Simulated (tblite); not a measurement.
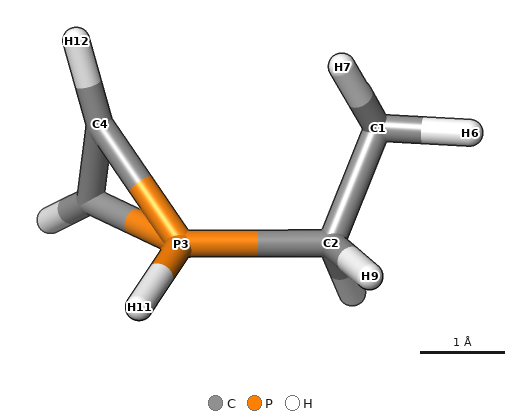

Fig. 1: The structure as given in the input (stick view, seen at a tilt; atoms are numbered from 1 in the order of the input). Bond lengths as drawn: C–C 1.32 to 1.51 Å, C–H 1.08 to 1.12 Å, C–P 1.77 to 1.82 Å and H–P 1.41 Å.

Geometry relaxation, with input and output: C₄H₈P (charge +1) (part 1 of 4)

- system: C₄H₈P, charge +1, SMILES CC[PH+]1C=C1
- method: GFN2-xTB geometry optimisation, gas phase (tblite 0.8.0)

It belongs to a series of runs on one base structure; here: phosphine turned into its P-ethylated cation.

Log
```
step      E/eV     max force
  0    -397.54255    1.772
  1    -397.60567    1.709
  2    -397.64345    0.398
  3    -397.65788    0.339
  4    -397.67702    0.351
  5    -397.68446    0.280
  6    -397.69008    0.157
  7    -397.69279    0.157
  8    -397.69639    0.179
  9    -397.69991    0.173
 10    -397.70329    0.139
 11    -397.70555    0.118
 12    -397.70719    0.101
 13    -397.70886    0.113
 14    -397.71083    0.106
 15    -397.71259    0.120
 16    -397.71380    0.091
 17    -397.71463    0.067
 18    -397.71538    0.071
 19    -397.71615    0.069
 20    -397.71703    0.076
 21    -397.71806    0.106
 22    -397.71924    0.102
 23    -397.72051    0.104
 24    -397.72180    0.111
 25    -397.72316    0.108
 26    -397.72463    0.143
 27    -397.72608    0.126
 28    -397.72719    0.071
 29    -397.72795    0.069
 30    -397.72854    0.071
 31    -397.72913    0.073
 32    -397.72973    0.066
 33    -397.73032    0.086
 34    -397.73086    0.073
 35    -397.73131    0.050
 36    -397.73171    0.060
 37    -397.73210    0.071
 38    -397.73250    0.071
 39    -397.73283    0.060
 40    -397.73310    0.038
 41    -397.73338    0.061
 42    -397.73370    0.072
 43    -397.73409    0.061
 44    -397.73450    0.059
 45    -397.73492    0.054
 46    -397.73536    0.052
 47    -397.73579    0.054
 48    -397.73611    0.042
 49    -397.73633    0.050
 50    -397.73654    0.048
 51    -397.73679    0.048
 52    -397.73704    0.047
 53    -397.73723    0.035
 54    -397.73739    0.034
 55    -397.73754    0.030
 56    -397.73770    0.033
 57    -397.73784    0.024
 58    -397.73793    0.022
 59    -397.73800    0.020
 60    -397.73809    0.025
 61    -397.73823    0.038
 62    -397.73841    0.043
 63    -397.73863    0.039
 64    -397.73889    0.049
 65    -397.73927    0.053
 66    -397.73991    0.078
 67    -397.74092    0.098
 68    -397.74215    0.100
 69    -397.74336    0.089
 70    -397.74462    0.104
 71    -397.74466    0.208
 72    -397.74674    0.097
 73    -397.74790    0.112
 74    -397.75031    0.103
 75    -397.75146    0.087
 76    -397.75221    0.073
 77    -397.75299    0.068
 78    -397.75344    0.075
 79    -397.75368    0.064
 80    -397.75404    0.046
 81    -397.75439    0.050
 82    -397.75474    0.037
 83    -397.75499    0.043
 84    -397.75517    0.029
 85    -397.75527    0.027
 86    -397.75537    0.026
 87    -397.75548    0.029
 88    -397.75558    0.028
 89    -397.75567    0.032
 90    -397.75578    0.035
 91    -397.75594    0.056
 92    -397.75615    0.039
 93    -397.75634    0.040
 94    -397.75650    0.037
 95    -397.75663    0.050
 96    -397.75684    0.050
 97    -397.75705    0.039
 98    -397.75726    0.026
 99    -397.75738    0.019
100    -397.75742    0.017
101    -397.75746    0.014
102    -397.75749    0.014
103    -397.75751    0.013
104    -397.75753    0.008
```

Trajectory as extended XYZ (Å, eV, eV/Å), 60 of the 105 frames kept, from step=0 to step=104
```
13
Properties=species:S:1:pos:R:3:forces:R:3 step=0 energy=-397.54255
C    -1.5546   -0.4699    0.4184   -0.4500  -0.5200   1.1600
C    -0.9601    0.3553   -0.6997   -0.3220   0.0290  -0.0480
P     0.7871    0.7786   -0.4134    0.0550   0.8710  -0.4010
C     1.7280   -0.0354    0.8417    0.0670  -0.0540   1.7700
C     2.0103   -0.5061   -0.3602    0.6170  -0.3910  -0.4400
H    -2.6681   -0.3832    0.3293    1.0050  -0.4560   0.1900
H    -1.2583   -0.0857    1.4173   -0.3350  -0.0820  -0.5220
H    -1.2203   -1.5311    0.4050   -0.4670   0.7020  -0.1790
H    -1.5144    1.3017   -0.7359    0.1150  -0.0630  -0.3670
H    -1.0665   -0.2305   -1.6209    0.0370   0.4420  -0.1490
H     1.1889    2.1148   -0.6225   -0.0900  -0.5760  -0.1030
H     1.9096   -0.0932    1.9317   -0.0730  -0.1170  -1.0670
H     2.6140   -1.2148   -0.9086   -0.1590   0.2170   0.1550
13
Properties=species:S:1:pos:R:3:forces:R:3 step=2 energy=-397.64345
C    -1.5639   -0.4806    0.4442    0.2170   0.2090  -0.2160
C    -0.9689    0.3546   -0.6975   -0.0310  -0.1200   0.3110
P     0.7936    0.7932   -0.4193   -0.0550  -0.1720   0.0340
C     1.7288   -0.0400    0.8592   -0.1810   0.0820  -0.1410
C     2.0183   -0.5034   -0.3522    0.2880  -0.0110   0.0160
H    -2.6426   -0.3971    0.3355    0.0320  -0.3510   0.1840
H    -1.2674   -0.0868    1.4065   -0.1120   0.1340   0.2590
H    -1.2334   -1.5140    0.4002   -0.1880  -0.0450  -0.0700
H    -1.5121    1.3006   -0.7471   -0.0200   0.0350  -0.2720
H    -1.0656   -0.2175   -1.6257    0.0040   0.3060  -0.1050
H     1.1872    2.1007   -0.6263    0.0810  -0.0760  -0.1500
H     1.9093   -0.0976    1.9114    0.0720  -0.1610   0.0150
H     2.6123   -1.2118   -0.9066   -0.1080   0.1700   0.1360
13
Properties=species:S:1:pos:R:3:forces:R:3 step=4 energy=-397.67702
C    -1.5551   -0.4736    0.4461   -0.0460  -0.0410   0.1340
C    -0.9733    0.3513   -0.6837    0.0900   0.2290  -0.2510
P     0.7933    0.7865   -0.4202   -0.1130  -0.0240  -0.0900
C     1.7190   -0.0377    0.8568   -0.0250   0.0490   0.2870
C     2.0341   -0.4965   -0.3441    0.0270   0.0700  -0.1700
H    -2.6327   -0.4249    0.3496   -0.1690  -0.1550   0.0990
H    -1.2784   -0.0792    1.4178   -0.0430   0.0540   0.1270
H    -1.2493   -1.5111    0.3940    0.0490  -0.1240   0.0020
H    -1.5117    1.3013   -0.7683    0.0150   0.0050  -0.0830
H    -1.0648   -0.1921   -1.6327   -0.0010   0.1530   0.0180
H     1.1919    2.0902   -0.6379    0.0670  -0.0590  -0.1250
H     1.9138   -0.1100    1.9050    0.0300  -0.1140   0.0660
H     2.6088   -1.2037   -0.9000    0.1190  -0.0440  -0.0140
13
Properties=species:S:1:pos:R:3:forces:R:3 step=5 energy=-397.68446
C    -1.5532   -0.4721    0.4490   -0.1040  -0.0730   0.1150
C    -0.9733    0.3542   -0.6833    0.0470   0.1850  -0.2050
P     0.7918    0.7836   -0.4219   -0.0440   0.0350  -0.0650
C     1.7153   -0.0365    0.8588    0.0270   0.0050   0.1800
C     2.0392   -0.4920   -0.3428   -0.0440   0.0740  -0.1050
H    -2.6322   -0.4370    0.3562   -0.1630  -0.0800   0.0700
H    -1.2828   -0.0757    1.4238   -0.0220   0.0130   0.0490
H    -1.2538   -1.5122    0.3920    0.1150  -0.0790   0.0330
H    -1.5114    1.3017   -0.7770   -0.0080   0.0620  -0.0250
H    -1.0646   -0.1810   -1.6348   -0.0110   0.0600  -0.0120
H     1.1947    2.0856   -0.6441    0.0510  -0.0610  -0.1160
H     1.9160   -0.1162    1.9046    0.0160  -0.0940   0.0960
H     2.6099   -1.2020   -0.8982    0.1390  -0.0470  -0.0170
13
Properties=species:S:1:pos:R:3:forces:R:3 step=7 energy=-397.69279
C    -1.5553   -0.4725    0.4541   -0.0720  -0.0220  -0.0380
C    -0.9734    0.3625   -0.6872   -0.0980  -0.0150   0.0370
P     0.7898    0.7817   -0.4247    0.0340   0.0300   0.0550
C     1.7127   -0.0357    0.8635    0.0680  -0.0410  -0.0500
C     2.0432   -0.4843   -0.3434   -0.0350  -0.0150   0.0320
H    -2.6381   -0.4541    0.3669   -0.0550  -0.0060   0.0280
H    -1.2889   -0.0716    1.4318   -0.0180  -0.0420  -0.0760
H    -1.2530   -1.5154    0.3917    0.1330   0.0590   0.0580
H    -1.5122    1.3069   -0.7876   -0.0310   0.1090   0.0370
H    -1.0651   -0.1666   -1.6394   -0.0250  -0.0310  -0.0480
H     1.2003    2.0776   -0.6570    0.0420  -0.0190  -0.1090
H     1.9190   -0.1277    1.9091   -0.0150  -0.0580   0.0310
H     2.6167   -1.2004   -0.8956    0.0720   0.0490   0.0440
13
Properties=species:S:1:pos:R:3:forces:R:3 step=9 energy=-397.69991
C    -1.5638   -0.4750    0.4547    0.0320   0.0600  -0.1180
C    -0.9815    0.3697   -0.6899   -0.1060  -0.0860   0.1060
P     0.7891    0.7827   -0.4220   -0.0420  -0.0460   0.1300
C     1.7170   -0.0380    0.8671    0.0210  -0.0180  -0.0780
C     2.0433   -0.4807   -0.3443    0.0280  -0.0800   0.0740
H    -2.6500   -0.4679    0.3776    0.0630  -0.0140  -0.0240
H    -1.2952   -0.0721    1.4316   -0.0310  -0.0160  -0.0870
H    -1.2386   -1.5135    0.3972    0.0520   0.1220   0.0160
H    -1.5154    1.3205   -0.7916    0.0010  -0.0040   0.0720
H    -1.0681   -0.1582   -1.6461   -0.0380   0.0040   0.0320
H     1.2092    2.0702   -0.6780    0.0390   0.0080  -0.0910
H     1.9198   -0.1424    1.9156   -0.0300  -0.0220  -0.0850
H     2.6298   -1.1948   -0.8896    0.0110   0.0900   0.0540
13
Properties=species:S:1:pos:R:3:forces:R:3 step=11 energy=-397.70555
C    -1.5703   -0.4746    0.4505    0.0540   0.0460  -0.0240
C    -0.9938    0.3730   -0.6885    0.0390   0.0030   0.0090
P     0.7855    0.7819   -0.4127   -0.0600  -0.0260   0.0620
C     1.7221   -0.0410    0.8688   -0.0460   0.0120   0.0180
C     2.0440   -0.4817   -0.3420   -0.0080  -0.0230  -0.0050
H    -2.6569   -0.4811    0.3850    0.0660  -0.0300  -0.0790
H    -1.3028   -0.0730    1.4259   -0.0230   0.0620  -0.0050
H    -1.2221   -1.5046    0.4027    0.0030   0.0460  -0.0430
H    -1.5180    1.3316   -0.7899    0.0060  -0.0770   0.0890
H    -1.0735   -0.1503   -1.6494   -0.0510   0.0260   0.0700
H     1.2192    2.0627   -0.7023    0.0010  -0.0650  -0.0460
H     1.9186   -0.1568    1.9161   -0.0100   0.0030  -0.0420
H     2.6434   -1.1855   -0.8819    0.0270   0.0240  -0.0030
13
Properties=species:S:1:pos:R:3:forces:R:3 step=12 energy=-397.70719
C    -1.5706   -0.4733    0.4485    0.0340   0.0130   0.0350
C    -0.9964    0.3734   -0.6874    0.0830   0.0410  -0.0240
P     0.7832    0.7811   -0.4082   -0.0290  -0.0010   0.0070
C     1.7224   -0.0417    0.8691   -0.0480   0.0030   0.0390
C     2.0439   -0.4828   -0.3409   -0.0370   0.0140  -0.0330
H    -2.6563   -0.4850    0.3846    0.0360  -0.0280  -0.0900
H    -1.3053   -0.0719    1.4237   -0.0160   0.0820   0.0260
H    -1.2179   -1.5005    0.4030    0.0110  -0.0030  -0.0500
H    -1.5184    1.3324   -0.7869   -0.0080  -0.0520   0.0830
H    -1.0762   -0.1478   -1.6484   -0.0480   0.0150   0.0440
H     1.2218    2.0592   -0.7097   -0.0140  -0.0890  -0.0310
H     1.9179   -0.1603    1.9147    0.0020   0.0060   0.0140
H     2.6475   -1.1823   -0.8799    0.0340  -0.0010  -0.0190
13
Properties=species:S:1:pos:R:3:forces:R:3 step=14 energy=-397.71083
C    -1.5688   -0.4697    0.4466   -0.0020  -0.0500   0.0890
C    -0.9970    0.3763   -0.6852    0.0550   0.0460  -0.0220
P     0.7775    0.7790   -0.3989    0.0570   0.0220  -0.0870
C     1.7200   -0.0436    0.8707   -0.0100  -0.0440   0.0280
C     2.0414   -0.4838   -0.3400   -0.0470   0.0410  -0.0310
H    -2.6529   -0.4955    0.3779   -0.0060  -0.0100  -0.0880
H    -1.3121   -0.0637    1.4213   -0.0130   0.0740   0.0550
H    -1.2078   -1.4924    0.4005    0.0380  -0.0650  -0.0180
H    -1.5205    1.3320   -0.7754   -0.0340   0.0480   0.0510
H    -1.0852   -0.1415   -1.6445   -0.0230  -0.0080  -0.0330
H     1.2264    2.0458   -0.7278   -0.0260  -0.0650  -0.0140
H     1.9167   -0.1674    1.9136    0.0120   0.0130   0.0860
H     2.6578   -1.1749   -0.8765    0.0000  -0.0020  -0.0160
13
Properties=species:S:1:pos:R:3:forces:R:3 step=16 energy=-397.71380
C    -1.5668   -0.4689    0.4486    0.0090  -0.0340   0.0150
C    -0.9960    0.3814   -0.6839   -0.0530  -0.0090   0.0230
P     0.7750    0.7774   -0.3949    0.0510  -0.0220  -0.0720
C     1.7175   -0.0482    0.8738    0.0110  -0.0440  -0.0070
C     2.0374   -0.4832   -0.3407    0.0210  -0.0100   0.0290
H    -2.6504   -0.5069    0.3668    0.0160  -0.0030  -0.0530
H    -1.3198   -0.0519    1.4225   -0.0310   0.0070   0.0210
H    -1.1953   -1.4885    0.3980    0.0350  -0.0350   0.0440
H    -1.5244    1.3352   -0.7617   -0.0090   0.0650   0.0220
H    -1.0950   -0.1352   -1.6429    0.0020   0.0150  -0.0360
H     1.2299    2.0302   -0.7472   -0.0010   0.0360  -0.0150
H     1.9162   -0.1740    1.9174   -0.0010   0.0240   0.0350
H     2.6673   -1.1670   -0.8735   -0.0500   0.0100  -0.0060
13
Properties=species:S:1:pos:R:3:forces:R:3 step=18 energy=-397.71538
C    -1.5655   -0.4708    0.4507    0.0170   0.0080  -0.0400
C    -0.9984    0.3838   -0.6826   -0.0310  -0.0110   0.0170
P     0.7767    0.7753   -0.3979   -0.0110  -0.0300  -0.0120
C     1.7167   -0.0528    0.8758   -0.0170   0.0190  -0.0030
C     2.0370   -0.4837   -0.3398    0.0460  -0.0380   0.0380
H    -2.6484   -0.5125    0.3580    0.0280  -0.0220  -0.0170
H    -1.3257   -0.0460    1.4244   -0.0430  -0.0360  -0.0170
H    -1.1867   -1.4890    0.4000    0.0180   0.0140   0.0650
H    -1.5266    1.3407   -0.7534    0.0260   0.0010   0.0180
H    -1.0997   -0.1309   -1.6441   -0.0050   0.0460   0.0100
H     1.2316    2.0252   -0.7573    0.0120   0.0530  -0.0070
H     1.9157   -0.1755    1.9215   -0.0130   0.0240  -0.0270
H     2.6689   -1.1633   -0.8730   -0.0260  -0.0290  -0.0260
13
Properties=species:S:1:pos:R:3:forces:R:3 step=19 energy=-397.71615
C    -1.5644   -0.4718    0.4510    0.0080   0.0170  -0.0410
C    -1.0003    0.3846   -0.6815    0.0160   0.0050   0.0000
P     0.7777    0.7736   -0.4004   -0.0220  -0.0100   0.0080
C     1.7159   -0.0547    0.8767   -0.0290   0.0510   0.0010
C     2.0379   -0.4849   -0.3381    0.0320  -0.0340   0.0210
H    -2.6465   -0.5154    0.3528    0.0150  -0.0370  -0.0020
H    -1.3297   -0.0442    1.4250   -0.0430  -0.0430  -0.0240
H    -1.1823   -1.4893    0.4029    0.0140   0.0280   0.0620
H    -1.5269    1.3435   -0.7489    0.0360  -0.0260   0.0180
H    -1.1019   -0.1279   -1.6447   -0.0140   0.0520   0.0220
H     1.2324    2.0246   -0.7618    0.0080   0.0280   0.0060
H     1.9152   -0.1750    1.9229   -0.0170   0.0230  -0.0370
H     2.6684   -1.1626   -0.8737   -0.0040  -0.0540  -0.0330
13
Properties=species:S:1:pos:R:3:forces:R:3 step=21 energy=-397.71806
C    -1.5611   -0.4736    0.4499   -0.0240   0.0040  -0.0030
C    -1.0029    0.3870   -0.6785    0.0990   0.0320  -0.0220
P     0.7797    0.7694   -0.4062    0.0090   0.0390   0.0110
C     1.7120   -0.0562    0.8783   -0.0080   0.0680  -0.0130
C     2.0413   -0.4895   -0.3330   -0.0290  -0.0010  -0.0370
H    -2.6406   -0.5256    0.3391   -0.0320  -0.0610   0.0150
H    -1.3424   -0.0416    1.4251   -0.0300  -0.0240  -0.0120
H    -1.1702   -1.4880    0.4134    0.0210   0.0280   0.0270
H    -1.5256    1.3489   -0.7359    0.0350  -0.0330   0.0160
H    -1.1088   -0.1171   -1.6448   -0.0270   0.0370   0.0060
H     1.2346    2.0232   -0.7723   -0.0070  -0.0390   0.0380
H     1.9127   -0.1722    1.9244   -0.0230   0.0210  -0.0230
H     2.6670   -1.1642   -0.8772    0.0160  -0.0720  -0.0040
13
Properties=species:S:1:pos:R:3:forces:R:3 step=23 energy=-397.72051
C    -1.5584   -0.4752    0.4474   -0.0320  -0.0190   0.0320
C    -1.0001    0.3924   -0.6749    0.0520   0.0040   0.0010
P     0.7830    0.7659   -0.4125    0.0380   0.0360  -0.0150
C     1.7068   -0.0537    0.8785    0.0700   0.0080  -0.0460
C     2.0439   -0.4961   -0.3286   -0.0690   0.0260  -0.0730
H    -2.6349   -0.5460    0.3218   -0.0400  -0.0620   0.0070
H    -1.3631   -0.0392    1.4245   -0.0150   0.0250   0.0160
H    -1.1510   -1.4833    0.4297    0.0300   0.0120  -0.0300
H    -1.5213    1.3545   -0.7166    0.0240   0.0110   0.0120
H    -1.1209   -0.0984   -1.6450   -0.0080   0.0050  -0.0260
H     1.2378    2.0177   -0.7857   -0.0040  -0.0390   0.0510
H     1.9072   -0.1677    1.9245   -0.0260   0.0270  -0.0050
H     2.6666   -1.1706   -0.8808   -0.0200  -0.0340   0.0740
13
Properties=species:S:1:pos:R:3:forces:R:3 step=25 energy=-397.72316
C    -1.5580   -0.4779    0.4461    0.0030  -0.0120   0.0200
C    -0.9947    0.3986   -0.6709   -0.0920  -0.0390   0.0300
P     0.7880    0.7641   -0.4196   -0.0180  -0.0210  -0.0120
C     1.7068   -0.0496    0.8755    0.0910  -0.0360  -0.0450
C     2.0424   -0.5019   -0.3293   -0.0290   0.0070  -0.0490
H    -2.6320   -0.5747    0.3045    0.0210  -0.0400  -0.0080
H    -1.3879   -0.0352    1.4245   -0.0150   0.0520   0.0180
H    -1.1268   -1.4762    0.4460    0.0200   0.0020  -0.0660
H    -1.5141    1.3619   -0.6948    0.0200   0.0400   0.0090
H    -1.1348   -0.0761   -1.6468    0.0300  -0.0110  -0.0110
H     1.2422    2.0095   -0.7978    0.0250   0.0430   0.0290
H     1.8990   -0.1615    1.9234   -0.0100   0.0290  -0.0130
H     2.6654   -1.1804   -0.8785   -0.0450  -0.0140   0.0970
13
Properties=species:S:1:pos:R:3:forces:R:3 step=26 energy=-397.72463
C    -1.5583   -0.4799    0.4461    0.0230  -0.0010   0.0050
C    -0.9933    0.4010   -0.6683   -0.1350  -0.0360   0.0300
P     0.7904    0.7633   -0.4238   -0.0590  -0.0380   0.0040
C     1.7097   -0.0476    0.8724    0.0540  -0.0280  -0.0260
C     2.0403   -0.5047   -0.3318    0.0060  -0.0120  -0.0200
H    -2.6304   -0.5911    0.2957    0.0530  -0.0270  -0.0100
H    -1.4013   -0.0323    1.4249   -0.0180   0.0480   0.0060
H    -1.1136   -1.4724    0.4530    0.0120  -0.0010  -0.0680
H    -1.5092    1.3665   -0.6834    0.0120   0.0410   0.0070
H    -1.1411   -0.0646   -1.6482    0.0410  -0.0160   0.0110
H     1.2450    2.0064   -0.8020    0.0360   0.0750   0.0140
H     1.8942   -0.1568    1.9221    0.0100   0.0240  -0.0210
H     2.6632   -1.1872   -0.8745   -0.0340  -0.0280   0.0680
13
Properties=species:S:1:pos:R:3:forces:R:3 step=28 energy=-397.72719
C    -1.5575   -0.4834    0.4473    0.0240   0.0130  -0.0130
C    -0.9964    0.4030   -0.6632   -0.0660   0.0270  -0.0010
P     0.7919    0.7612   -0.4313   -0.0560  -0.0060   0.0240
C     1.7167   -0.0447    0.8657   -0.0500   0.0180   0.0120
C     2.0368   -0.5097   -0.3371    0.0330  -0.0240   0.0270
H    -2.6247   -0.6176    0.2813    0.0450  -0.0170   0.0020
H    -1.4229   -0.0259    1.4256   -0.0140   0.0130  -0.0190
H    -1.0936   -1.4669    0.4600    0.0140  -0.0040  -0.0420
H    -1.5003    1.3750   -0.6653   -0.0290   0.0270   0.0000
H    -1.1481   -0.0487   -1.6495    0.0220  -0.0260   0.0370
H     1.2501    2.0066   -0.8039    0.0190   0.0390   0.0050
H     1.8872   -0.1460    1.9181    0.0500   0.0090  -0.0210
H     2.6565   -1.2024   -0.8654    0.0090  -0.0680  -0.0100
13
Properties=species:S:1:pos:R:3:forces:R:3 step=30 energy=-397.72854
C    -1.5551   -0.4848    0.4475   -0.0020   0.0010  -0.0120
C    -1.0014    0.4058   -0.6601    0.0390   0.0570  -0.0170
P     0.7904    0.7597   -0.4346    0.0230   0.0260   0.0000
C     1.7166   -0.0429    0.8628   -0.0510   0.0130   0.0100
C     2.0368   -0.5137   -0.3375   -0.0080  -0.0040   0.0200
H    -2.6179   -0.6321    0.2723   -0.0050  -0.0200   0.0120
H    -1.4351   -0.0212    1.4249    0.0010  -0.0190  -0.0200
H    -1.0823   -1.4644    0.4608    0.0270   0.0140  -0.0150
H    -1.4982    1.3811   -0.6551   -0.0570   0.0160  -0.0120
H    -1.1508   -0.0422   -1.6478   -0.0090  -0.0200   0.0220
H     1.2531    2.0084   -0.8044   -0.0100  -0.0260   0.0150
H     1.8869   -0.1392    1.9151    0.0560   0.0030   0.0010
H     2.6527   -1.2140   -0.8616   -0.0040  -0.0400  -0.0060
13
Properties=species:S:1:pos:R:3:forces:R:3 step=32 energy=-397.72973
C    -1.5529   -0.4856    0.4460   -0.0060   0.0040  -0.0180
C    -1.0039    0.4127   -0.6581    0.0460   0.0210   0.0010
P     0.7902    0.7596   -0.4371    0.0490   0.0040  -0.0280
C     1.7128   -0.0407    0.8614    0.0140  -0.0270   0.0050
C     2.0365   -0.5181   -0.3361   -0.0440   0.0040   0.0010
H    -2.6121   -0.6483    0.2649   -0.0220  -0.0110   0.0030
H    -1.4471   -0.0182    1.4228    0.0160  -0.0320   0.0000
H    -1.0687   -1.4600    0.4610    0.0310   0.0340  -0.0030
H    -1.5008    1.3883   -0.6463   -0.0460  -0.0060  -0.0240
H    -1.1547   -0.0364   -1.6447   -0.0180   0.0050  -0.0010
H     1.2561    2.0075   -0.8058   -0.0100  -0.0260   0.0120
H     1.8910   -0.1336    1.9124    0.0410   0.0050   0.0170
H     2.6493   -1.2266   -0.8579   -0.0500   0.0250   0.0360
```

Time and hardware: the GFN2-xTB geometry optimisation behind this (13 atoms in its input) took 0.46 s of wall time on one thread of Arm Neoverse V1, with a peak memory of 0.18 GiB. The host was shared with other jobs, which can slow a run.
